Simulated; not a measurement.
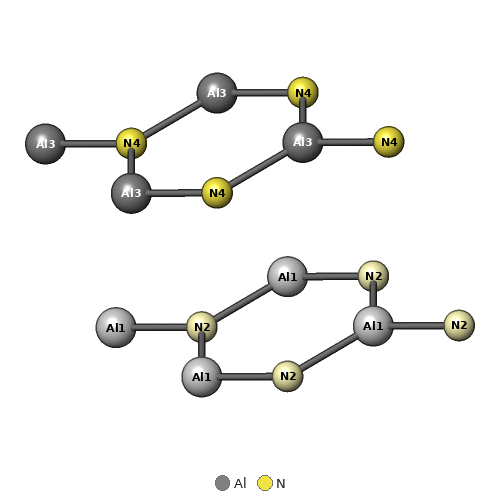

Three computed energy maps of cells of AlN. The picture above is the structure of the first map (first grid point; the lower layer is drawn fainter).

Map 1

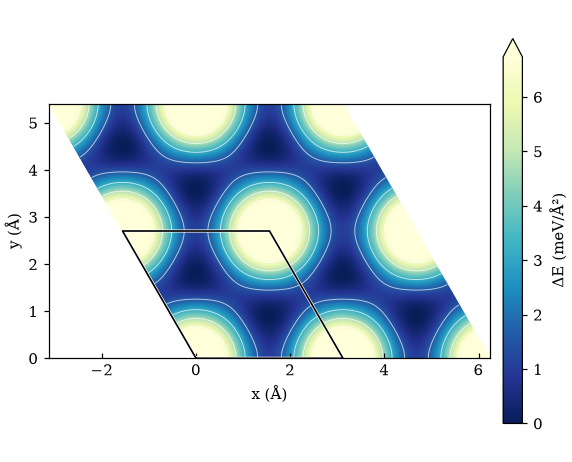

A bilayer of two AlN sheets of the honeycomb type (4 atoms in the cell). The upper layer of a bilayer is slid over the lower one; relaxed at each slide: nothing; the origin of the map has Al3 above Al1; the distance between the facing planes is held at 3.80 Å. Places are given modulo a cell vector. The map is drawn in real space over the plane of the slide. The grid has 6 × 6 points; 7 points were computed and 29 follow by symmetry. Energies are in meV/Å², from the lowest grid point. At a held distance the lowest stacking need not be the one that binds best once the distance relaxes. Computed with DFT PBE+D3(BJ), scalar-relativistic, plane waves, PAW. Settings: cutoff 420 eV, k-mesh 9×9×1, gaussian smearing 0.05 eV, no spin polarisation.

In the figure: a smooth colour map with a few white contour lines, the outline of one cell of the 2 × 2 shown, one colour for all values above the top of the scale. Between grid points the surface is interpolated.

Map 2

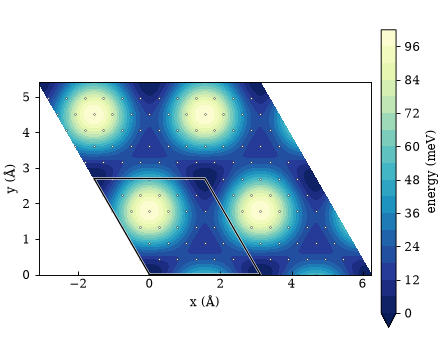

CO on a two-dimensional sheet of AlN of the honeycomb type (8 atoms of substrate and one adsorbate in a 2 × 2 cell). 
- CO (O end down) is moved over the surface cell at a fixed height above a rigid substrate; the origin of the map has the adsorbate above Al1; the height is held at 2.90 Å.
- Places are given modulo a cell vector. The map is drawn in real space over the plane of the surface.
- The grid has 6 × 6 points; 10 points were computed and 26 follow by symmetry.
- Places are given in fractions of the 1 × 1 surface cell.
- All energies are given in meV relative to the lowest grid point.
- At a fixed height the lowest place need not be the adsorption site.
- Theory: DFT PBE+D3(BJ), scalar-relativistic, plane waves, PAW. Settings: cutoff 420 eV, k-mesh 6×6×1, gaussian smearing 0.05 eV, no spin polarisation.

Drawn: filled contours, dots at the grid points, the outline of one cell of the 2 × 2 shown. Between grid points the surface is interpolated.

Map 3

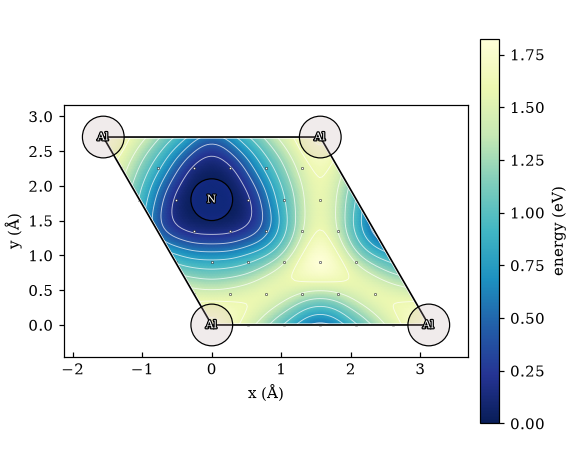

C on a two-dimensional sheet of AlN of the honeycomb type (8 atoms of substrate and one adsorbate in a 2 × 2 cell). C is moved over the surface cell; relaxed at each place: the height of the adsorbate's atoms; substrate rigid; the origin of the map has the adsorbate above Al1. Places are given modulo a cell vector. The map is drawn in real space over the plane of the surface. The scan uses a 6 × 6 grid; 10 points were computed and 26 follow by symmetry. Places are given in fractions of the 1 × 1 surface cell. Energies: eV, counted from the lowest grid point. This map comes from DFT PBE+D3(BJ), scalar-relativistic, plane waves, PAW. Settings: cutoff 420 eV, k-mesh 6×6×1, gaussian smearing 0.05 eV, spin-polarised.

In the figure: a smooth colour map with a few white contour lines, dots at the grid points, labelled circles for the atoms of the top layer, the outline of one cell of the plane. Between grid points the surface is interpolated.

Q: Summarise the maps one by one.

A: Map 1: The lowest grid point is at (2/6, 4/6) of the cell vectors; the map holds 2 wells of about this depth. The highest grid point, (0/6, 0/6) of the cell vectors, lies 9.9 meV/Å² above the lowest. On the interpolated surface the easiest way out of the lowest well to a well of about the same depth near (4/6, 2/6) of the cell vectors passes a barrier of about 1.1 meV/Å². Facing atoms of the upper layer at the lowest point: Al above N, N above a hollow; at the highest: Al above Al, N above N.
Map 2: The lowest grid point is at the top site over a surface Al atom, (0/6, 0/6) of the cell vectors. There is a further well near a sixfold hollow (Al–Al–Al–N–N–N), (4/6, 2/6) of the cell vectors (13 meV above the lowest at that grid point). The highest grid point, the top site over a surface N atom, (2/6, 4/6) of the cell vectors, lies 102 meV above the lowest. On the interpolated surface the easiest way out of the lowest well to the well at a sixfold hollow (Al–Al–Al–N–N–N), (4/6, 2/6) of the cell vectors passes a barrier of about 18 meV.
Map 3: The lowest grid point is at the top site over a surface N atom, (2/6, 4/6) of the cell vectors. No other kind of well shows on this grid. The highest grid point, the top site over a surface Al atom, (0/6, 0/6) of the cell vectors, lies 1.83 eV above the lowest. On the interpolated surface the easiest way out of the lowest well to its copy in the next cell or period passes a barrier of about 1.6 eV. At the lowest point the adsorbate has 1 N at 1.49 Å as nearest neighbours, at the highest 1 Al at 2.14 Å. Its relaxed height above the top atom is 1.49 Å at the lowest and 2.14 Å at the highest point.

PAW datasets: the set soft_1.

Cost: 3 timed runs behind this (inputs of 4 to 10 atoms) needed 36 s to 30 min of wall time each, on one thread of various AMD EPYC and Arm Neoverse processors. Launch command: `dft run input.yaml --threads 1 --pin off --max-ram 3072MiB --backend cpu --events-out ev --progress --plain --runs-dir out`. The hosts were shared with other jobs. The program was a development build.
